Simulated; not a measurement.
# Calculations on C4H12FGa

### Relaxation

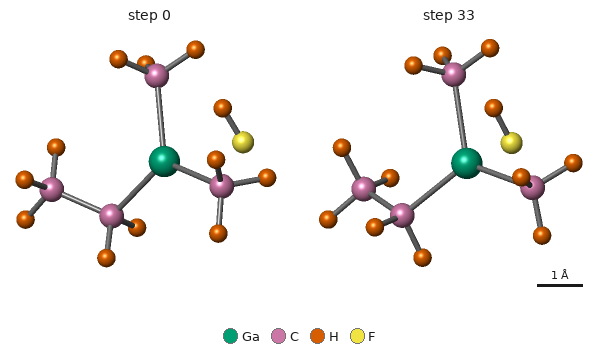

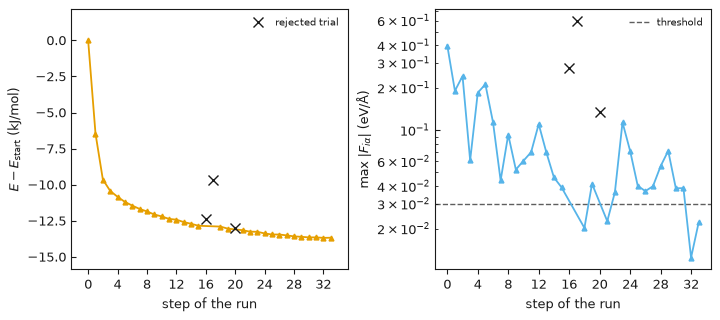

First and last geometry of a relaxation of C$_{4}$H$_{12}$FGa, with the history of the run. The picture is a ball-and-stick view, seen at a tilt.

The run was meant to prepare an end point of a later path (reaction) calculation, from a guessed geometry; whether the relaxed structure still is that end point isn't judged here.

The calculation used an electronic-structure code, RKS PBE/def2-SVP. Set-up: no spin polarisation; force threshold 0.03 eV/Å; at most 50 steps.

**What do the curves and the structures tell?**

It converged. The largest moves after the best rigid fit, 1.29 Å, are those of H atoms. By element the largest moves are H 1.29 Å, F 0.70 Å, C 0.50 Å, Ga 0.09 Å. Among the contacts that change: F–Ga 2.893 → 2.379 Å, Ga–H 2.680 → 2.231 Å, C–Ga 1.990 → 2.043 Å, F–H 0.932 → 0.962 Å. Among the angles between lasting bonds that change: Ga–C–H 115.8° → 119.4°, Ga–C–H 110.3° → 107.0°, Ga–C–H 104.4° → 107.6°. Among other motions, groups turn about C–Ga by about 55°, C–Ga by about 25°. Over 30 accepted moves (33 points after the start) the energy falls by 13.7 kJ/mol. Largest force component: 0.4 eV/Å at the start, 0.022 eV/Å at the end. The line search rejected the trial steps at points 16, 17, 20 of the run, counted from 0. The forces were under the threshold at step 18 (counted from 0), but the run went on from there. Cost: 80 s on 4 threads of Arm Neoverse V2, with other jobs on the host, peak memory 0.25 GiB.

```json
{"step": "0", "E − E(0), kJ/mol": "0.00", "largest force component, eV/Å": "0.3982", "note": ""}
{"step": "1", "E − E(0), kJ/mol": "-6.46", "largest force component, eV/Å": "0.1899", "note": ""}
{"step": "2", "E − E(0), kJ/mol": "-9.64", "largest force component, eV/Å": "0.2418", "note": ""}
{"step": "3", "E − E(0), kJ/mol": "-10.43", "largest force component, eV/Å": "0.0609", "note": ""}
{"step": "4", "E − E(0), kJ/mol": "-10.84", "largest force component, eV/Å": "0.1843", "note": ""}
{"step": "5", "E − E(0), kJ/mol": "-11.19", "largest force component, eV/Å": "0.2114", "note": ""}
{"step": "6", "E − E(0), kJ/mol": "-11.45", "largest force component, eV/Å": "0.1138", "note": ""}
{"step": "7", "E − E(0), kJ/mol": "-11.68", "largest force component, eV/Å": "0.0439", "note": ""}
{"step": "8", "E − E(0), kJ/mol": "-11.85", "largest force component, eV/Å": "0.0927", "note": ""}
{"step": "9", "E − E(0), kJ/mol": "-12.06", "largest force component, eV/Å": "0.0524", "note": ""}
{"step": "10", "E − E(0), kJ/mol": "-12.20", "largest force component, eV/Å": "0.0605", "note": ""}
{"step": "11", "E − E(0), kJ/mol": "-12.37", "largest force component, eV/Å": "0.0696", "note": ""}
{"step": "12", "E − E(0), kJ/mol": "-12.42", "largest force component, eV/Å": "0.1103", "note": ""}
{"step": "14", "E − E(0), kJ/mol": "-12.71", "largest force component, eV/Å": "0.0461", "note": ""}
{"step": "15", "E − E(0), kJ/mol": "-12.84", "largest force component, eV/Å": "0.0392", "note": ""}
{"step": "16", "E − E(0), kJ/mol": "-12.39", "largest force component, eV/Å": "0.2776", "note": "rejected"}
{"step": "17", "E − E(0), kJ/mol": "-9.65", "largest force component, eV/Å": "0.5991", "note": "rejected"}
{"step": "18", "E − E(0), kJ/mol": "-12.90", "largest force component, eV/Å": "0.0202", "note": ""}
{"step": "20", "E − E(0), kJ/mol": "-13.03", "largest force component, eV/Å": "0.1348", "note": "rejected"}
{"step": "21", "E − E(0), kJ/mol": "-13.15", "largest force component, eV/Å": "0.0226", "note": ""}
{"step": "22", "E − E(0), kJ/mol": "-13.25", "largest force component, eV/Å": "0.0362", "note": ""}
{"step": "23", "E − E(0), kJ/mol": "-13.26", "largest force component, eV/Å": "0.1135", "note": ""}
{"step": "25", "E − E(0), kJ/mol": "-13.45", "largest force component, eV/Å": "0.0402", "note": ""}
{"step": "26", "E − E(0), kJ/mol": "-13.45", "largest force component, eV/Å": "0.0369", "note": ""}
{"step": "27", "E − E(0), kJ/mol": "-13.51", "largest force component, eV/Å": "0.0399", "note": ""}
{"step": "28", "E − E(0), kJ/mol": "-13.58", "largest force component, eV/Å": "0.0554", "note": ""}
{"step": "29", "E − E(0), kJ/mol": "-13.61", "largest force component, eV/Å": "0.0712", "note": ""}
{"step": "31", "E − E(0), kJ/mol": "-13.65", "largest force component, eV/Å": "0.0387", "note": ""}
{"step": "32", "E − E(0), kJ/mol": "-13.68", "largest force component, eV/Å": "0.0124", "note": ""}
{"step": "33", "E − E(0), kJ/mol": "-13.67", "largest force component, eV/Å": "0.0221", "note": ""}
```

### Relaxation

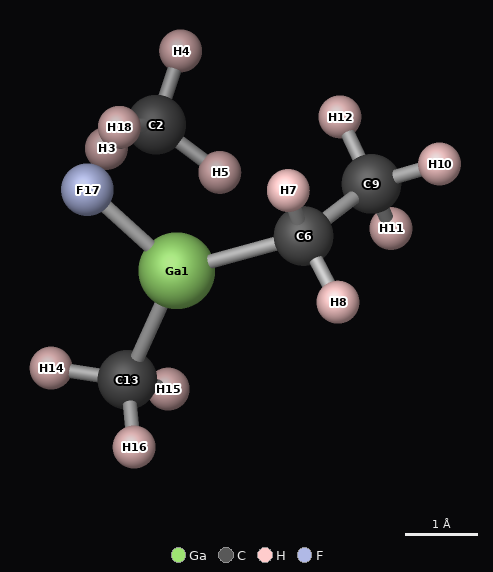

C$_{4}$H$_{12}$FGa, before the relaxation. A ball-and-stick model, seen from a free direction.

The run was meant to prepare an end point of a later path (reaction) calculation, from a guessed geometry; whether the relaxed structure still is that end point isn't judged here.

Level of theory: RKS PBE/def2-SVP.

Input file:
```yaml
crystal:
  periodic: [false, false, false]
  atoms:
    - { symbol: Ga, position_ang: [0.028467, -0.689339, -0.640254] }
    - { symbol: C, position_ang: [-0.052674, -0.193534, 2.499466] }
    - { symbol: H, position_ang: [-1.06758, -0.014722, 2.904352] }
    - { symbol: H, position_ang: [0.675409, -0.26159, 3.330557] }
    - { symbol: H, position_ang: [0.233132, 0.666949, 1.855878] }
    - { symbol: C, position_ang: [1.898749, -0.197931, -1.096773] }
    - { symbol: H, position_ang: [2.450577, -1.158891, -1.178726] }
    - { symbol: H, position_ang: [1.902736, 0.256201, -2.111415] }
    - { symbol: C, position_ang: [2.59863, 0.735543, -0.094469] }
    - { symbol: H, position_ang: [3.652503, 0.9293, -0.392669] }
    - { symbol: H, position_ang: [2.09996, 1.725598, -0.018636] }
    - { symbol: H, position_ang: [2.625351, 0.310646, 0.930255] }
    - { symbol: C, position_ang: [-1.736829, 0.144934, -0.939237] }
    - { symbol: H, position_ang: [-2.527194, -0.472373, -0.470613] }
    - { symbol: H, position_ang: [-1.77382, 1.16699, -0.512195] }
    - { symbol: H, position_ang: [-1.94436, 0.22649, -2.025864] }
    - { symbol: F, position_ang: [-0.08503, -2.262318, 0.110917] }
    - { symbol: H, position_ang: [-0.049827, -1.137852, 1.915125] }
basis:
  gaussian: { orbitals: def2-SVP }
hamiltonian:
  xc: pbe
relax:
  f_tol: 0.03
  max_steps: 50
```

Command:
```bash
dft run input.yaml --threads 4 --pin off --max-ram 5120MiB --backend cpu --events-out ev --progress --plain --runs-dir out
```

### What does the optimiser find from here?

After 10 accepted moves (13 points after the start) the energy has fallen by 0.063 eV. Largest force component: 1.4 eV/Å at the start, 0.017 eV/Å at the end. The line search rejected the trial steps at points 9, 11, 12 of the run, counted from 0. The forces were under the threshold at step 4 (counted from 0), but the run went on from there. The atom that moves furthest after the best rigid fit is H14 (0.29 Å). By element the largest moves are H 0.29 Å, F 0.21 Å, C 0.08 Å, Ga 0.07 Å. Some distances before and after: Ga1–F17 1.747 → 1.800 Å.

Final geometry:

```xyz
18

Ga    0.0551   -0.6855   -0.7013
C    -0.1054   -0.1940    2.5576
H    -1.1103   -0.0427    2.9937
H     0.6494   -0.2415    3.3645
H     0.1325    0.6674    1.9014
C     1.9300   -0.1880   -1.1251
H     2.4860   -1.1438   -1.2223
H     1.9276    0.2826   -2.1324
C     2.6119    0.7368   -0.1046
H     3.6553    0.9748   -0.4033
H     2.0818    1.7063    0.0056
H     2.6620    0.2769    0.9037
C    -1.7076    0.1677   -0.9275
H    -2.4440   -0.3047   -0.2485
H    -1.6714    1.2585   -0.7350
H    -2.0507    0.0153   -1.9726
F    -0.0810   -2.3683   -0.0759
H    -0.0931   -1.1438    1.9876
```

The end point in the same view:

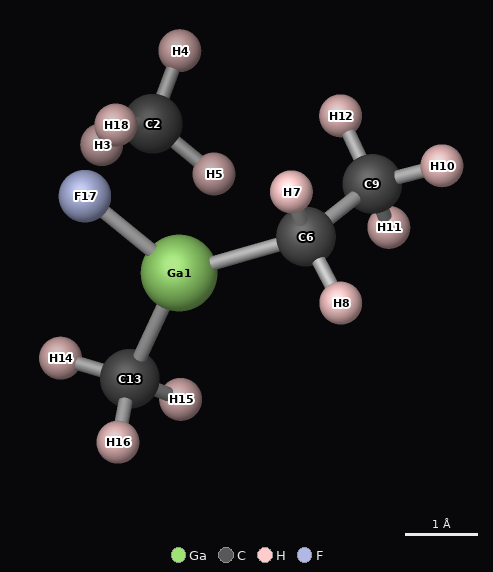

### Path

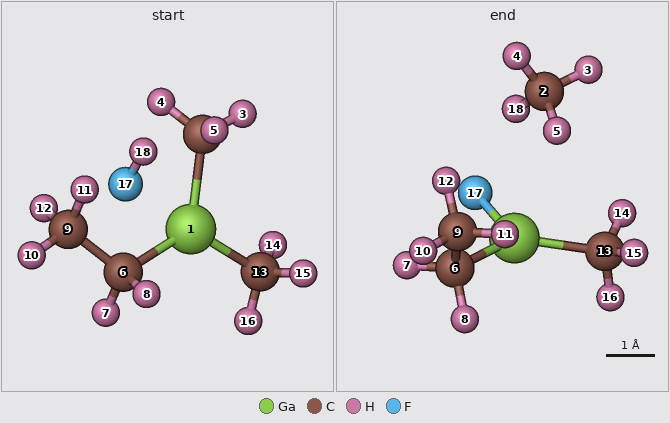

The two relaxed end points of a path for C₄H₁₂FGa. A ball-and-stick model, seen at a tilt.

All numbers below come from RKS PBE/def2-SVP.

Set-up: 7 movable images; climbing image; force threshold 0.03 eV/Å; iteration limit 60.

Start:
```xyz
18

Ga   -0.0938    0.0195   -0.0210
C    -0.1913    0.4385    1.9764
H    -1.2056    0.3006    2.4015
H     0.5419   -0.0367    2.6718
H     0.0558    1.5200    2.0530
C     1.6597    0.3304   -0.9169
H     1.7331   -0.3815   -1.7679
H     1.6105    1.3390   -1.3872
C     2.8853    0.2192   -0.0010
H     3.8404    0.4017   -0.5396
H     2.8433    0.9482    0.8357
H     2.9613   -0.7896    0.4566
C    -1.8343   -0.2263   -0.9388
H    -2.4807   -0.9286   -0.3741
H    -2.3685    0.7468   -0.9875
H    -1.7206   -0.6023   -1.9748
F     0.3957   -2.0977    0.9481
H     0.2960   -1.4272    1.6313
```

End:
```xyz
18

Ga    0.0677   -0.7266   -0.6761
C    -0.1078   -0.1156    2.5617
H    -1.1160    0.0363    2.9901
H     0.6458   -0.1210    3.3711
H     0.1182    0.7241    1.8741
C     1.9356   -0.2163   -1.1151
H     2.5066   -1.1663   -1.1753
H     1.9283    0.2160   -2.1394
C     2.6008    0.7567   -0.1289
H     3.6411    0.9995   -0.4346
H     2.0555    1.7212   -0.0561
H     2.6557    0.3358    0.8960
C    -1.7075    0.0900   -0.9373
H    -2.4380   -0.3680   -0.2422
H    -1.6886    1.1877   -0.7858
H    -2.0457   -0.1069   -1.9764
F    -0.0438   -2.3867    0.0119
H    -0.0796   -1.0859    2.0279
```

### Predict the minimum-energy path and its barrier.

The highest point, image 4, lies 0.11 eV above the start and 1.31 eV above the end; the end is at −1.20 eV relative to the start. Image 6 lies below both ends, at −1.23 eV, which points to an intermediate minimum that so few images don't resolve. Breaking: F17–H18 (0.96 → 1.12 at the top → 2.40 Å), Ga1–C2 (2.04 → 2.17 at the top → 3.30 Å). Forming: C2–H18 (1.96 → 1.51 at the top → 1.11 Å), Ga1–F17 (2.38 → 2.12 at the top → 1.80 Å). The band is converged. At the top, the vibrational analysis gives one imaginary mode (574i cm⁻¹), as a transition state must have.

Energies of the converged images:

```
image  path (Å)  E (eV)
    0      0.00   0.000
    1      0.26   0.001
    2      0.53   0.007
    3      0.79   0.045
    4      1.05   0.107
    5      2.51  -1.219
    6      3.96  -1.225
    7      5.41  -1.208
    8      6.87  -1.201
```

The geometry at the top of the path:

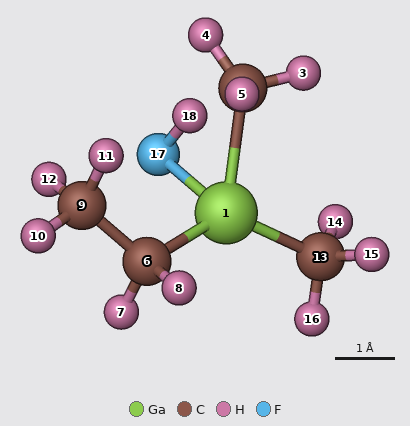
